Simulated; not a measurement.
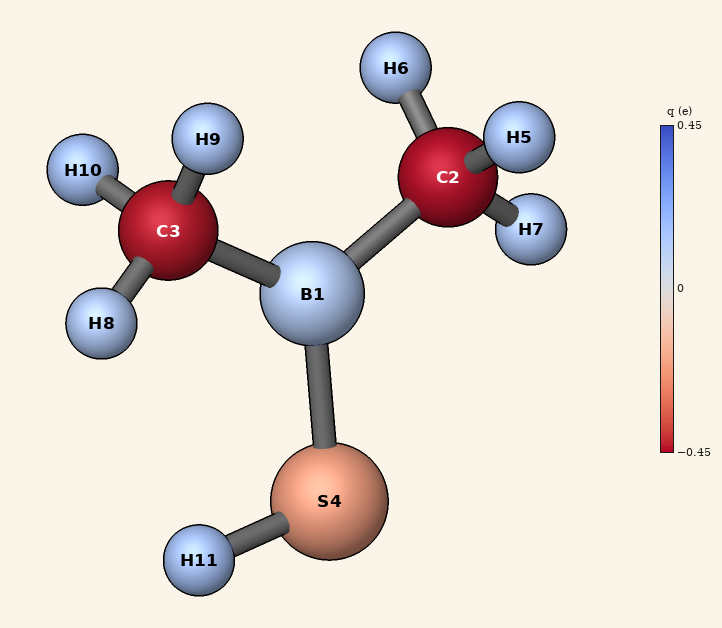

Atoms are coloured by their Mulliken charges. Computed geometry: PBE0-D4/def2-TZVP optimisation. Properties computed with RKS PBE0-D4/def2-TZVP.

Question: Which atom carries the highest charge (most positive or least negative)?

Answer: H10, H11 (0.15 e).

Question: And the lowest?

Answer: C2 (−0.44 e).

List the Mulliken charges.

```json
{"atom": "B1", "value (e)": "0.12"}
{"atom": "C2", "value (e)": "−0.44"}
{"atom": "C3", "value (e)": "−0.43"}
{"atom": "S4", "value (e)": "−0.21"}
{"atom": "H5", "value (e)": "0.14"}
{"atom": "H6", "value (e)": "0.14"}
{"atom": "H7", "value (e)": "0.13"}
{"atom": "H8", "value (e)": "0.12"}
{"atom": "H9", "value (e)": "0.14"}
{"atom": "H10", "value (e)": "0.15"}
{"atom": "H11", "value (e)": "0.15"}
```

Mulliken values depend strongly on the basis set and can even reverse the polarity of a bond.

The PBE0-D4/def2-TZVP vibrational analysis behind this (11 atoms in its input) took 50 s of wall time on 8 threads of Arm Neoverse V2. The host was shared with other jobs. The program was a development build.
